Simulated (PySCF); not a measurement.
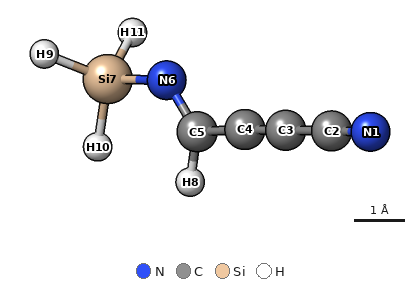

The input geometry of run 1 (ball-and-stick view, seen at a tilt; atoms are numbered from 1 in the order of the input).

## Two runs on C4H4N2Si

System: C4H4N2Si.
Method of run 1: GIAO PBE0/6-311+G(2d,p) NMR shielding, non-relativistic, gas phase (PySCF 2.14.0).

The geometry comes from this level: PBE0-D3(BJ)/def2-SVP. Text and figures count atoms from 1; the logs count them from 0 in places.

**Input, run 1**
```
{"job": {"kind": "nmr", "xc": "PBE0", "basis": "6-311+G(2d,p)", "pop": true}, "charge": 0, "multiplicity": 1}
N      5.119801     1.271667    -0.040883
C      4.034705     0.856678     0.011880
C      2.756170     0.360420     0.077800
C      1.620675    -0.076753     0.135660
C      0.304233    -0.645344     0.230590
N     -0.726495    -0.015184    -0.154195
Si    -2.368058    -0.645667    -0.071107
H      0.288959    -1.668746     0.665029
H     -3.163536     0.290652     0.770223
H     -2.402104    -2.024835     0.518139
H     -2.907387    -0.668128    -1.458927
```

The first line tells a small driver script what to run in PySCF; the rest is the geometry in Å.

Launched with:
```bash
OMP_NUM_THREADS=1 python <driver script> task.json out
```

Hardware: 1 CPU thread, shared host.

**Output (run 1)**
```
coarse grid: 10576 points
cycle   1  E = -553.3068760765  dE =  9.115e-01  |g| = 5.296e-01  |ddm| = 9.970e+02
cycle   2  E = -553.0713901102  dE =  2.355e-01  |g| = 1.142e+00  |ddm| = 2.245e+00
cycle   3  E = -553.3677329666  dE = -2.963e-01  |g| = 1.329e-01  |ddm| = 1.386e+00
cycle   4  E = -553.3699536862  dE = -2.221e-03  |g| = 9.112e-02  |ddm| = 2.477e-01
cycle   5  E = -553.3717313523  dE = -1.778e-03  |g| = 2.971e-02  |ddm| = 1.351e-01
cycle   6  E = -553.3719392074  dE = -2.079e-04  |g| = 5.393e-03  |ddm| = 3.731e-02
cycle   7  E = -553.3719441269  dE = -4.920e-06  |g| = 2.886e-03  |ddm| = 9.151e-03
final grid: 100232 points
cycle   8  E = -553.3666053634  dE = -1.646e-05  |g| = 7.437e-03  |ddm| = 2.871e-01
cycle   9  E = -553.3665490716  dE =  5.629e-05  |g| = 1.657e-02  |ddm| = 2.289e-02
cycle  10  E = -553.3666183099  dE = -6.924e-05  |g| = 1.544e-03  |ddm| = 1.315e-02
cycle  11  E = -553.3666188800  dE = -5.701e-07  |g| = 5.431e-04  |ddm| = 3.416e-03
cycle  12  E = -553.3666189400  dE = -6.007e-08  |g| = 2.268e-04  |ddm| = 8.161e-04
cycle  13  E = -553.3666189504  dE = -1.040e-08  |g| = 6.414e-05  |ddm| = 3.767e-04
cycle  14  E = -553.3666189511  dE = -6.816e-10  |g| = 3.582e-05  |ddm| = 1.321e-04
cycle  15  E = -553.3666189514  dE = -2.967e-10  |g| = 5.251e-06  |ddm| = 3.885e-05
converged SCF energy = -553.3666189514

GIAO shielding tensors (ppm)
atom      isotropic    diamagn.    paramagn.     s11        s22        s33       span
  0 N      -51.462     320.597    -372.059   -235.031   -212.020    292.664    527.695
  1 C       76.499     304.981    -228.482    -30.283    -29.770    289.549    319.832
  2 C      115.775     235.581    -119.807     63.191     65.732    218.401    155.209
  3 C      108.473     257.827    -149.354      7.294     17.525    300.601    293.307
  4 C       27.599     260.592    -232.993    -75.241     38.800    119.238    194.479
  5 N     -176.792     322.871    -499.663   -627.969   -191.045    288.638    916.607
  6 Si     384.304     875.570    -491.266    330.139    371.379    451.395    121.256
  7 H       22.911      30.209      -7.298     20.400     23.670     24.661      4.261
  8 H       26.195      26.678      -0.483     24.053     24.874     29.658      5.604
  9 H       26.505      25.960       0.545     24.137     25.096     30.282      6.145
 10 H       26.199      26.597      -0.398     24.060     24.873     29.663      5.602
```

For run 2 the input was changed thus:
```diff
-"basis": "6-311+G(2d,p)"
+"basis": "6-31G*"
```

What does this change do to the results?

The total energy of run 2 is 66.7 kcal/mol higher, which measures the change of settings and not a stability. The HOMO goes from −8.20 to −7.95 eV. The LUMO goes from −3.06 to −2.75 eV. The dipole moment goes from 4.37 to 4.26 D. Of all shieldings, the largest change is that of Si7, by +45.1 ppm. Diffuse functions give room to the loosely bound empty orbitals, which lowers the LUMO. The number of SCF iterations is the same. The basis functions go from 221 to 110.

**Output (run 2)**
```
coarse grid: 10576 points
cycle   1  E = -553.2621064498  dE =  9.301e-01  |g| = 5.061e-01  |ddm| = 4.908e+00
cycle   2  E = -553.0400162784  dE =  2.221e-01  |g| = 1.097e+00  |ddm| = 3.230e+00
cycle   3  E = -553.3225958459  dE = -2.826e-01  |g| = 1.186e-01  |ddm| = 2.241e+00
cycle   4  E = -553.3246804595  dE = -2.085e-03  |g| = 8.177e-02  |ddm| = 3.100e-01
cycle   5  E = -553.3261804389  dE = -1.500e-03  |g| = 2.515e-02  |ddm| = 1.444e-01
cycle   6  E = -553.3263443705  dE = -1.639e-04  |g| = 4.035e-03  |ddm| = 3.023e-02
cycle   7  E = -553.3263467483  dE = -2.378e-06  |g| = 2.486e-03  |ddm| = 5.879e-03
final grid: 100232 points
cycle   8  E = -553.2603509894  dE = -1.155e-05  |g| = 6.726e-03  |ddm| = 4.358e-02
cycle   9  E = -553.2603111276  dE =  3.986e-05  |g| = 1.416e-02  |ddm| = 2.042e-02
cycle  10  E = -553.2603623051  dE = -5.118e-05  |g| = 1.728e-03  |ddm| = 1.293e-02
cycle  11  E = -553.2603631017  dE = -7.966e-07  |g| = 4.269e-04  |ddm| = 3.378e-03
cycle  12  E = -553.2603631430  dE = -4.128e-08  |g| = 1.802e-04  |ddm| = 9.273e-04
cycle  13  E = -553.2603631500  dE = -6.980e-09  |g| = 4.917e-05  |ddm| = 2.454e-04
cycle  14  E = -553.2603631503  dE = -3.001e-10  |g| = 3.566e-05  |ddm| = 1.206e-04
cycle  15  E = -553.2603631506  dE = -3.042e-10  |g| = 4.723e-06  |ddm| = 4.457e-05
converged SCF energy = -553.2603631506

GIAO shielding tensors (ppm)
atom      isotropic    diamagn.    paramagn.     s11        s22        s33       span
  0 N      -20.790     345.174    -365.964   -189.628   -168.642    295.900    485.528
  1 C       96.981     267.066    -170.085      0.843      1.023    289.076    288.233
  2 C      129.988     239.055    -109.066     81.727     84.510    223.728    142.001
  3 C      124.905     269.231    -144.325     33.948     41.538    299.229    265.281
  4 C       46.130     260.368    -214.238    -46.030     54.162    130.259    176.289
  5 N     -137.156     322.345    -459.501   -563.880   -148.622    301.034    864.914
  6 Si     429.446     881.011    -451.564    376.800    424.302    487.236    110.436
  7 H       23.809      27.528      -3.719     21.052     24.960     25.414      4.362
  8 H       26.681      28.411      -1.730     24.360     25.386     30.297      5.937
  9 H       27.058      27.982      -0.924     24.556     25.863     30.755      6.199
 10 H       26.685      28.298      -1.612     24.366     25.385     30.304      5.938
```

**The two runs side by side**

```csv
quantity,run 1,run 2
outcome,converged,converged
total energy (hartree),−553.366619,−553.260363
HOMO (eV),−8.20,−7.95
LUMO (eV),−3.06,−2.75
dipole moment (D),4.37,4.26
shielding of N1 (ppm),−51.5,−20.8
shielding of C2 (ppm),76.5,97.0
shielding of C3 (ppm),115.8,130.0
shielding of C4 (ppm),108.5,124.9
shielding of C5 (ppm),27.6,46.1
shielding of N6 (ppm),−176.8,−137.2
shielding of Si7 (ppm),384.3,429.4
SCF iterations,15,15
basis functions,221,110
wall time (shared host),26 s,9.7 s
```
